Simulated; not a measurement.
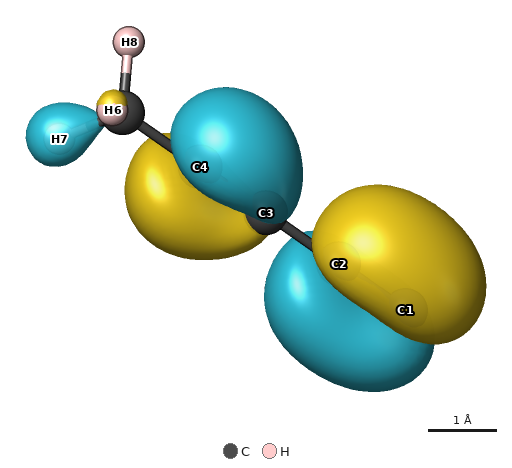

*C5H3 (SMILES [C-]#CC#CC) (charge −1). The HOMO at ±0.1 Å⁻³ᐟ² (yellow and cyan are the two phases), seen at an oblique angle.*

Geometry: B3LYP-D3(BJ)/def2-SVPD.

Level of theory: isolated molecule in a Gaussian basis; Kohn-Sham density functional theory, functional PBE0.

Input

```
basis:
  gaussian: {orbitals: def2-TZVPD}
crystal:
  periodic: [false, false, false]
  atoms:
    - {symbol: C, position_ang: [-1.510890, 1.460244, -1.999555]}
    - {symbol: C, position_ang: [-1.811548, 0.713284, -1.036448]}
    - {symbol: C, position_ang: [-2.139117, -0.100935, 0.014020]}
    - {symbol: C, position_ang: [-2.433508, -0.832670, 0.958001]}
    - {symbol: C, position_ang: [-2.781324, -1.698413, 2.076828]}
    - {symbol: H, position_ang: [-3.804667, -1.509967, 2.451888]}
    - {symbol: H, position_ang: [-2.101792, -1.564108, 2.939166]}
    - {symbol: H, position_ang: [-2.738490, -2.770489, 1.808058]}
total_charge: -1
magnetization: {spin_polarized: false}
hamiltonian: {xc: {name: PBE0}}
output: {forces: true, orbitals: {seedname: orbitals}}
```

Run with:

```sh
dft run input.yaml --threads 2 --pin off --max-ram 4350MiB --events-out events.jsonl --progress --plain --runs-dir runs
```

Question: What is the character of this orbital?

Answer: Its weight (Hirshfeld) is mainly on C1 (about 35 %), C2 (about 30 %), C4 (about 20 %) and C3 (about 10 %); π-bonding across C1–C2. It is one of a degenerate set, so its orientation is arbitrary. Its energy is −1.21 eV.

Time and hardware: the run behind this (8 atoms in its input) took 4.8 s of wall time on 2 threads of Arm Neoverse V2. The host was shared with other jobs. The program was a development build.
